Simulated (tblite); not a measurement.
Run report: C2H8Si (charge +1), frequency calculation

C2H8Si, charge +1, multiplicity 2, computed with GFN2-xTB harmonic vibrations, gas phase (tblite 0.8.0).

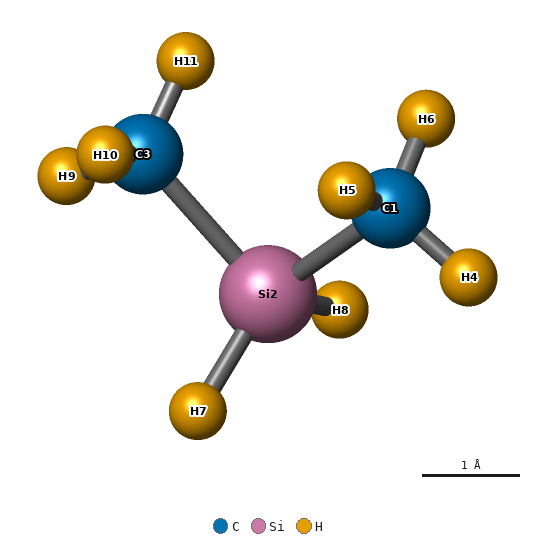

Figure 1. The input geometry (ball-and-stick view, seen at a tilt; atoms are numbered from 1 in the order of the input).

## Input file
```
{"job": {"kind": "ir", "xc": "GFN2-xTB", "basis": "xTB"}, "charge": 1, "multiplicity": 2}
C      1.304848     0.603461    -0.203355
Si     0.166738    -0.950346     0.186601
C     -1.436280     0.173422     0.014921
H      2.313156     0.225806    -0.052919
H      1.100354     1.417771     0.484114
H      1.184390     0.940199    -1.229060
H      0.060859    -1.530825     1.525768
H      0.545260    -1.939563    -0.823264
H     -2.254969    -0.539040     0.079069
H     -1.507319     0.893882     0.824819
H     -1.454642     0.683769    -0.942505
```

The first line tells a small driver script what to run in tblite; the rest is the geometry in Å.

Run on 1 CPU thread, shared host.

Launched with:
```bash
OMP_NUM_THREADS=1 python <driver script> task.json out
```

## Output
```
mode    cm-1     km/mol
  1      68.2      5.89
  2     131.1      4.65
  3     157.1      0.11
  4     245.0      9.18
  5     371.6      1.82
  6     442.1     39.10
  7     601.7      7.86
  8     603.9     20.07
  9     721.7     17.81
 10     769.5     48.84
 11     778.4     98.81
 12     786.2     39.14
 13     793.4     20.23
 14    1190.0     65.94
 15    1263.7      0.79
 16    1347.6     48.25
 17    1354.3      5.22
 18    1381.5      2.24
 19    1397.2     23.27
 20    2263.9    146.07
 21    2278.6      0.18
 22    3005.7     79.67
 23    3013.8     11.29
 24    3038.2      1.79
 25    3042.1      7.73
 26    3055.3      2.44
 27    3055.7      2.67
ZPE 222.251  H(298)-E 242.743  G(298)-E 146.609 kJ/mol  S 322.44 J/(mol K)
```

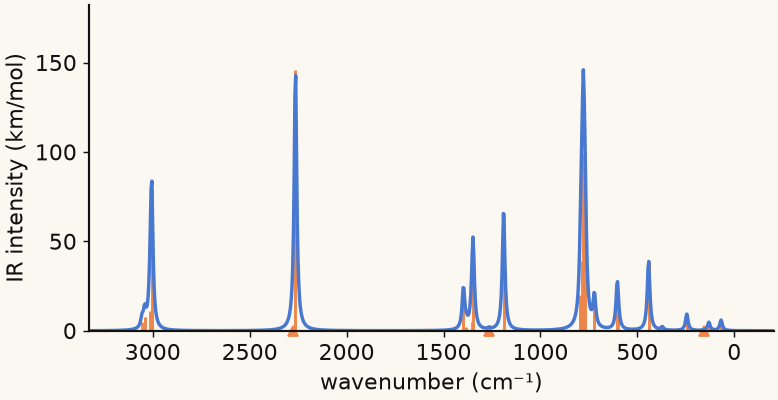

Figure 2. Harmonic infrared spectrum, unscaled: sticks (degenerate modes added up, dark ones marked on the axis) with a Lorentzian envelope of 16 cm⁻¹ full width, scaled to the tallest stick. 27 modes from 68 to 3056 cm⁻¹, none imaginary. The strongest line is at 2264 cm⁻¹ (146 km/mol).

## Results in brief

| quantity | value |
| --- | --- |
| outcome | converged |
| total energy | −260.5060 eV |
| zero-point energy | 53.1190 kcal/mol |
| peak memory | 0.38 GiB |

Cost: the GFN2-xTB harmonic vibrations run behind this (11 atoms in its input) needed 0.12 s (wall time) on one thread of AMD EPYC 9R45. The machine was shared with other jobs.
